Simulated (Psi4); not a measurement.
## CHO$_{3}$ (charge −1): energy and gradient calculation

The run: energy and gradient calculation of CHO$_{3}$, charge −1, SMILES O=C([O-])O. Method and program: HF/pcseg-2, RHF (Psi4 1.11).

The geometry comes from this level: PBE0-D4/def2-TZVPD.

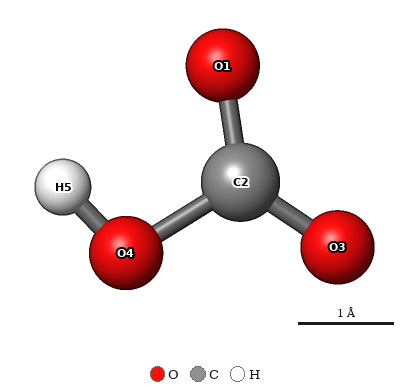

Fig. 1: The input geometry (ball-and-stick view, seen at an oblique angle; atoms are numbered from 1 in the order of the input).

Input (cho3.inp):
```
memory 1600 mb

molecule geom {
  -1 1
  O      0.160900    -1.120800    -0.668400
  C      0.199300    -0.303100     0.271800
  O      0.625100    -0.387700     1.423300
  O     -0.358100     0.971500    -0.056000
  H     -0.627200     0.840200    -0.970600
  symmetry c1
}

set {
  puream        true
  e_convergence 1e-09
  d_convergence 1e-08
  scf_type      pk
}

result = gradient('scf/pcseg-2')
```

Machine: 1 thread of Intel Xeon (Granite Rapids), 64 GiB of memory available, shared host.

Command:
```bash
psi4 cho3.inp cho3.out -n 1
```

What the program printed:
```
Psi4 1.11 release

gradient() will perform analytic gradient computation.

   => Loading Basis Set <=

    Name: PCSEG-2
    Role: ORBITAL
    Keyword: BASIS

         ---------------------------------------------------------
                                   SCF
                              RHF Reference
                        1 Threads,   1525 MiB Core
         ---------------------------------------------------------

  ==> Geometry <==

    Molecular point group: c1
    Full point group: C1

    Geometry (in Angstrom), charge = -1, multiplicity = 1:

       Center              X                  Y                   Z               Mass
    ------------   -----------------  -----------------  -----------------  -----------------
         O            0.019838289337    -0.934224901335    -0.889119525282    15.994914619570
         C            0.058238289337    -0.116524901335     0.051080474718    12.000000000000
         O            0.484038289337    -0.201124901335     1.202580474718    15.994914619570
         O           -0.499161710663     1.158075098665    -0.276719525282    15.994914619570
         H           -0.768261710663     1.026775098665    -1.191319525282     1.007825032230

  Running in c1 symmetry.

  Rotational constants: A =      0.41399  B =      0.38842  C =      0.20040 [cm^-1]
  Rotational constants: A =  12410.97202  B =  11644.41753  C =   6007.74059 [MHz]
  Nuclear repulsion =  113.495534010708070

  Charge       = -1
  Multiplicity = 1
  Electrons    = 32
  Nalpha       = 16
  Nbeta        = 16

  ==> Algorithm <==

  SCF Algorithm Type is PK.
  DIIS enabled.
  MOM disabled.
  Fractional occupation disabled.
  Guess Type is SAD.
  Energy threshold   = 1.00e-09
  Density threshold  = 1.00e-08
  Integral threshold = 1.00e-12

  ==> Primary Basis <==

  Basis Set: PCSEG-2
    Blend: PCSEG-2
    Number of shells: 46
    Number of basis functions: 134
    Number of Cartesian functions: 155
    Spherical Harmonics?: true
    Max angular momentum: 3

  ==> Integral Setup <==

  Using in-core PK algorithm.
   Calculation information:
      Number of atoms:                   5
      Number of AO shells:              46
      Number of primitives:             89
      Number of atomic orbitals:       155
      Number of basis functions:       134

      Integral cutoff                 1.00e-12
      Number of threads:                 1

  Performing in-core PK
  Using 81821070 doubles for integral storage.
  We computed 571345 shell quartets total.
  Whereas there are 584821 unique shell quartets.

  ==> DiskJK: Disk-Based J/K Matrices <==

    J tasked:                  Yes
    K tasked:                  Yes
    wK tasked:                  No
    Memory [MiB]:             1144
    Schwarz Cutoff:          1E-12

  Minimum eigenvalue in the overlap matrix is 1.7056876932E-03.
  Reciprocal condition number of the overlap matrix is 2.5253505427E-04.
    Using symmetric orthogonalization.

  ==> Pre-Iterations <==

  SCF Guess: Superposition of Atomic Densities via on-the-fly atomic UHF (no occupation information).

   -------------------------
    Irrep   Nso     Nmo
   -------------------------
     A        134     134
   -------------------------
    Total     134     134
   -------------------------

  ==> Iterations <==

                        Total Energy        Delta E     RMS |[F,P]|

   @RHF iter SAD:  -262.01230037029205   -2.62012e+02   0.00000e+00
   @RHF iter   1:  -263.00148205434681   -9.89182e-01   5.43647e-03 ADIIS/DIIS
   @RHF iter   2:  -263.12620288409533   -1.24721e-01   3.54119e-03 ADIIS/DIIS
   @RHF iter   3:  -263.19569298572378   -6.94901e-02   2.92291e-04 ADIIS/DIIS
   @RHF iter   4:  -263.19660482052655   -9.11835e-04   1.27295e-04 ADIIS/DIIS
   @RHF iter   5:  -263.19676064856668   -1.55828e-04   3.23882e-05 DIIS
   @RHF iter   6:  -263.19677437132088   -1.37228e-05   1.26062e-05 DIIS
   @RHF iter   7:  -263.19677665040621   -2.27909e-06   3.00437e-06 DIIS
   @RHF iter   8:  -263.19677685562522   -2.05219e-07   9.43240e-07 DIIS
   @RHF iter   9:  -263.19677686946864   -1.38434e-08   4.49107e-07 DIIS
   @RHF iter  10:  -263.19677687184679   -2.37816e-09   1.30765e-07 DIIS
   @RHF iter  11:  -263.19677687218098   -3.34182e-10   2.88633e-08 DIIS
   @RHF iter  12:  -263.19677687219985   -1.88720e-11   5.96136e-09 DIIS
  Energy and wave function converged.

  ==> Post-Iterations <==

    Orbital Energies [Eh]
    ---------------------

    Doubly Occupied:

       1A    -20.371625     2A    -20.287510     3A    -20.283771
       4A    -11.173602     5A     -1.233478     6A     -1.116967
       7A     -1.086549     8A     -0.572765     9A     -0.472096
      10A     -0.441388    11A     -0.414969    12A     -0.379774
      13A     -0.284752    14A     -0.243269    15A     -0.213902
      16A     -0.208115

    Virtual:

      17A      0.270966    18A      0.408201    19A      0.433057
      20A      0.434573    21A      0.478340    22A      0.490895
      23A      0.593935    24A      0.655953    25A      0.659517
      26A      0.695345    27A      0.719388    28A      0.754995
      29A      0.757371    30A      0.823356    31A      0.845276
      32A      0.859196    33A      0.882792    34A      0.941441
      35A      1.021208    36A      1.089023    37A      1.135930
      38A      1.181507    39A      1.191889    40A      1.359611
      41A      1.380121    42A      1.518404    43A      1.549531
      44A      1.595319    45A      1.703089    46A      1.708043
      47A      1.744689    48A      1.884875    49A      2.006867
      50A      2.023997    51A      2.040358    52A      2.142078
      53A      2.244800    54A      2.253605    55A      2.303254
      56A      2.331448    57A      2.381298    58A      2.411593
      59A      2.486882    60A      2.547388    61A      2.580517
      62A      2.627090    63A      2.649550    64A      2.808694
      65A      2.854060    66A      2.925445    67A      2.969545
      68A      3.127635    69A      3.140926    70A      3.251401
      71A      3.480917    72A      3.555064    73A      3.595870
      74A      3.677618    75A      3.854538    76A      3.880359
      77A      3.951708    78A      4.042856    79A      4.163428
      80A      4.196095    81A      4.200846    82A      4.309179
      83A      4.334282    84A      4.389222    85A      4.431265
      86A      4.506012    87A      4.582481    88A      4.598724
      89A      4.622135    90A      4.639363    91A      4.649996
      92A      4.668464    93A      4.687910    94A      4.770418
      95A      4.880829    96A      4.935035    97A      4.959556
      98A      4.977110    99A      5.021085   100A      5.064589
     101A      5.181353   102A      5.207790   103A      5.319290
     104A      5.418763   105A      5.420622   106A      5.471475
     107A      5.557529   108A      5.602223   109A      5.830915
     110A      5.892730   111A      6.137457   112A      6.184229
     113A      6.286521   114A      6.371167   115A      6.682561
     116A      6.831139   117A      6.867283   118A      6.873305
     119A      6.927611   120A      6.950037   121A      6.995711
     122A      7.040426   123A      7.105392   124A      7.163108
     125A      7.183946   126A      7.200603   127A      7.320020
     128A      7.384551   129A      7.599241   130A      7.626593
     131A      7.804665   132A      7.879278   133A      8.138445
     134A      8.192499

    Final Occupation by Irrep:
              A
    DOCC [    16 ]
    NA   [    16 ]
    NB   [    16 ]

  @RHF Final Energy:  -263.19677687219985

   => Energetics <=

    Nuclear Repulsion Energy =            113.4955340107080701
    One-Electron Energy =                -595.8155565876263609
    Two-Electron Energy =                 219.1232457047184141
    Total Energy =                       -263.1967768721998482

Computation Completed

Properties will be evaluated at   0.000000,   0.000000,   0.000000 [a0]

Properties computed using the SCF density matrix

 Multipole Moments:

 ------------------------------------------------------------------------------------
     Multipole            Electronic (a.u.)      Nuclear  (a.u.)        Total (a.u.)
 ------------------------------------------------------------------------------------

 L = 1.  Multiply by 2.5417464519 to convert [e a0] to [Debye]
 Dipole X            :          0.2095542           -0.7201993           -0.5106451
 Dipole Y            :         -0.2342547            0.9626795            0.7284248
 Dipole Z            :          0.3713038           -1.1166492           -0.7453454
 Magnitude           :                                                    1.1605606

 ------------------------------------------------------------------------------------

	total time  =          4 seconds =       0.07 minutes

         ------------------------------------------------------------
                                   SCF GRAD
         ------------------------------------------------------------

  ==> Geometry <==

    Molecular point group: c1
    Full point group: C1

    Geometry (in Angstrom), charge = -1, multiplicity = 1:

       Center              X                  Y                   Z               Mass
    ------------   -----------------  -----------------  -----------------  -----------------
         O            0.019838289337    -0.934224901335    -0.889119525282    15.994914619570
         C            0.058238289337    -0.116524901335     0.051080474718    12.000000000000
         O            0.484038289337    -0.201124901335     1.202580474718    15.994914619570
         O           -0.499161710663     1.158075098665    -0.276719525282    15.994914619570
         H           -0.768261710663     1.026775098665    -1.191319525282     1.007825032230

  Nuclear repulsion =  113.495534010708070

  ==> Basis Set <==

  Basis Set: PCSEG-2
    Blend: PCSEG-2
    Number of shells: 46
    Number of basis functions: 134
    Number of Cartesian functions: 155
    Spherical Harmonics?: true
    Max angular momentum: 3

  ==> DirectJKGrad: Integral-Direct SCF Gradients <==

    Gradient:                    1
    J tasked:                  Yes
    K tasked:                  Yes
    wK tasked:                  No
    Integrals threads:           1
    Schwarz Cutoff:          1E-12

  -Total Gradient:
     Atom            X                  Y                   Z
    ------   -----------------  -----------------  -----------------
       1       -0.000799268910    -0.021130755537    -0.023728597546
       2       -0.002004972865     0.001077725015    -0.004761613030
       3        0.010879806145    -0.001148317357     0.030462287807
       4       -0.002143608676     0.027570886947     0.021702567895
       5       -0.005931955695    -0.006369539068    -0.023674645127

	total time  =         10 seconds =       0.17 minutes

    Psi4 run time: 0:00:14.17
```

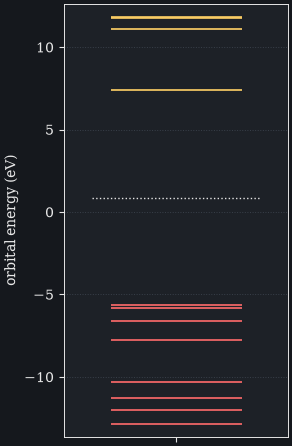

Fig. 2: Orbital energies near the frontier; the dotted line parts filled from empty levels, and levels within 0.02 eV of each other stand side by side. Highest filled −5.66 eV, lowest empty 7.37 eV, 13.03 eV apart.

Key numbers:

- outcome: converged
- total energy: −263.196777 hartree
- basis functions: 134
- largest force: 1.808 eV/Å
- HOMO: −5.66 eV
- LUMO: 7.37 eV
- wall time: 15 s
- peak memory: 0.81 GiB
